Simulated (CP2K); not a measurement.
# C2H8O2Si (Si(OMe)2H2) at GFN0-xTB

What is the energy difference between two shapes of C2H8O2Si (Si(OMe)2H2) at GFN0-xTB? 

The results are computed with CP2K 2026.2.

4 further runs of the same task are left out: 2 that didn't finish, 2 set aside as unsound or not needed.

## Step 1: The system as given

C2H8O2Si has 13 atoms, charge 0, and is taken as a singlet. As SMILES, `[H][Si]([H])(OC)OC`. Geometry: relaxed at GFN2-xTB. This is one conformer, not always the lowest.

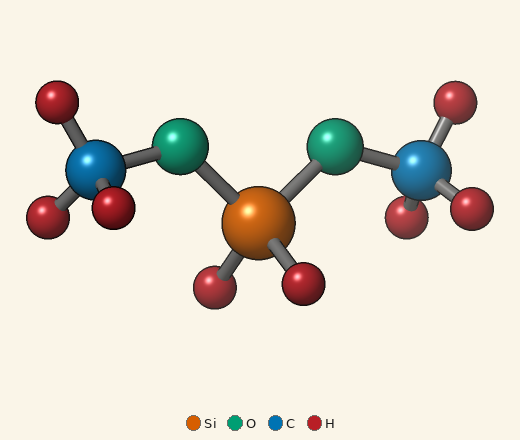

Viewed from a chosen angle; silicon orange, oxygen teal, carbon blue, hydrogen red.

## Step 2: A single-point energy at GFN0-xTB

Contents of job.inp:

```
&GLOBAL
  PROJECT_NAME job
  RUN_TYPE ENERGY
  PRINT_LEVEL MEDIUM
&END GLOBAL

&FORCE_EVAL
  METHOD QUICKSTEP
  &DFT
    &QS
      METHOD XTB
      EPS_DEFAULT 1.0E-10
      &XTB
        GFN_TYPE 0
        CHECK_ATOMIC_CHARGES F
      &END XTB
    &END QS
    &POISSON
      PERIODIC NONE
      POISSON_SOLVER ANALYTIC
    &END POISSON
    &SCF
      SCF_GUESS ATOMIC
      EPS_SCF 1.0E-07
      MAX_SCF 150
      ADDED_MOS 4
      &DIAGONALIZATION
        ALGORITHM STANDARD
      &END DIAGONALIZATION
      &MIXING
        METHOD DIRECT_P_MIXING
        ALPHA 0.4
      &END MIXING
      &SMEAR ON
        METHOD FERMI_DIRAC
        ELECTRONIC_TEMPERATURE [K] 300
      &END SMEAR
    &END SCF
    &PRINT
      &MOMENTS
        PERIODIC F
        REFERENCE COM
        MAX_MOMENT 1
      &END MOMENTS
      &MO ON
        ENERGIES T
        OCCUPATION_NUMBERS T
        NDIGITS 6
        &EACH
          QS_SCF 0
        &END EACH
        ADD_LAST NUMERIC
      &END MO
      &HIRSHFELD OFF
      &END HIRSHFELD
    &END PRINT
  &END DFT
  &SUBSYS
    &CELL
      ABC 14.7 12.4 15.8
      PERIODIC NONE
    &END CELL
    &COORD
      Si     6.538635     6.173350     7.265090
      O      6.678695     6.153130     8.870010
      C      5.632265     6.161560     9.783350
      H      4.993345     7.036560     9.640810
      H      6.057435     6.187260    10.786620
      H      5.015015     5.265740     9.676710
      O      8.100525     6.131780     6.870860
      C      8.618545     6.112150     5.582070
      H      8.297945     5.214570     5.046290
      H      9.706655     6.118670     5.652670
      H      8.289785     6.985610     5.013380
      H      5.878255     7.392500     6.781790
      H      5.805605     5.007500     6.755140
    &END COORD
  &END SUBSYS
&END FORCE_EVAL
```

Command:

```console
OMP_NUM_THREADS=1 cp2k.psmp -i job.inp > job.out 2>&1
```

The program printed:

```text
CP2K| version string:                                       CP2K version 2026.2
[...]
 GLOBAL| Method name                                                        CP2K
[...]
 GLOBAL| Run type                                                         ENERGY
[...]
                             - Atoms:                                         13
[...]
                             - Spherical basis functions:                     41
[...]
 Number of electrons:                                                         32
[...]
  Fermi energy:                                                -0.23287090109246
[...]
 TB_DIPOLE| Moment [Debye]         -0.45225100       0.00057943      -0.31433650
 TB_DIPOLE| Derivative [a.u.]       0.00000000       0.00000000       0.00000000
[...]
 ENERGY| Total FORCE_EVAL ( QS ) energy [hartree]            -17.037553172297514
[...]
```

It took 0.38 s on 1 thread of Arm Neoverse N1, shared host; peak memory 0.14 GiB.

## Step 3: The distorted shape at the same level

Contents of qs.inp:

```
&global
  project qs
  run_type ENERGY
  print_level MEDIUM
&end global

&force_eval
  method QS
  &dft
    &qs
      method XTB
      eps_default 1.0E-10
      &xtb
        gfn_type 0
        check_atomic_charges F
      &end xtb
    &end qs
    &poisson
      periodic NONE
      poisson_solver ANALYTIC
    &end poisson
    &scf
      scf_guess ATOMIC
      eps_scf 1.0E-07
      max_scf 150
      added_mos 4
      &diagonalization
        algorithm STANDARD
      &end diagonalization
      &mixing
        method DIRECT_P_MIXING
        alpha 0.4
      &end mixing
      &smear ON
        method FERMI_DIRAC
        electronic_temperature [K] 300
      &end smear
    &end scf
    &print
      &moments
        periodic F
        reference COM
        max_moment 1
      &end moments
      &mo ON
        energies T
        occupation_numbers T
        ndigits 6
        &each
          qs_scf 0
        &end each
        add_last NUMERIC
      &end mo
      &hirshfeld OFF
      &end hirshfeld
    &end print
  &end dft
  &subsys
    &cell
      abc 14.7 12.3 15.8
      periodic NONE
    &end cell
    &coord
      Si     6.589820     6.143687     7.248040
      O      6.685480     6.120272     8.866661
      C      5.646577     6.146584     9.749371
      H      4.998420     7.022872     9.658361
      H      6.078079     6.161519    10.782763
      H      5.040304     5.272292     9.695142
      O      8.122127     6.108791     6.880073
      C      8.620071     6.129040     5.581499
      H      8.289513     5.178617     5.017237
      H      9.701580     6.111416     5.680214
      H      8.318559     6.967983     5.018893
      H      5.908957     7.312824     6.797246
      H      5.822562     4.987176     6.787614
    &end coord
  &end subsys
&end force_eval
```

Command:

```console
OMP_NUM_THREADS=1 cp2k.psmp -i qs.inp -o qs.out
```

The program printed:

```text
CP2K| version string:                                       CP2K version 2026.2
[...]
 GLOBAL| Method name                                                        CP2K
[...]
 GLOBAL| Run type                                                         ENERGY
[...]
                             - Atoms:                                         13
[...]
                             - Spherical basis functions:                     41
[...]
 Number of electrons:                                                         32
[...]
  Fermi energy:                                                -0.23071374053182
[...]
 TB_DIPOLE| Moment [Debye]         -0.02429038       0.27110845      -0.87946654
 TB_DIPOLE| Derivative [a.u.]       0.00000000       0.00000000       0.00000000
[...]
 ENERGY| Total FORCE_EVAL ( QS ) energy [hartree]            -17.031756649095534
[...]
```

Run time: 0.38 s. Hardware: 1 thread of Arm Neoverse N1, shared host; peak memory 0.14 GiB.

## Step 4: What came out

At GFN0-xTB:

| quantity | value |
| --- | --- |
| first shape: total energy | -17.03755 Eh |
| first shape: dipole moment (from atomic charges alone) | 0.55 D |
| first shape: HOMO energy | -11.31 eV |
| first shape: LUMO energy | -5.46 eV |
| first shape: HOMO–LUMO gap | 5.85 eV |
| first shape: dispersion energy | -8.97 kJ/mol |
| distorted shape: total energy | -17.03176 Eh |
| distorted shape: dipole moment (from atomic charges alone) | 0.92 D |
| distorted shape: HOMO energy | -11.30 eV |
| distorted shape: LUMO energy | -5.40 eV |
| distorted shape: HOMO–LUMO gap | 5.90 eV |
| distorted shape: dispersion energy | -9.05 kJ/mol |
| energy change with the atoms displaced | 0.158 eV |

What this shows: With the atoms displaced the energy rises by 0.16 eV (15.2 kJ/mol). The first shape isn't relaxed at this level, so the change isn't measured from a minimum. The dipole (first shape) comes from point charges on the atoms alone, without atomic dipoles, so it is partial. The dipole (distorted shape) comes from point charges on the atoms alone, without atomic dipoles, so it is partial.
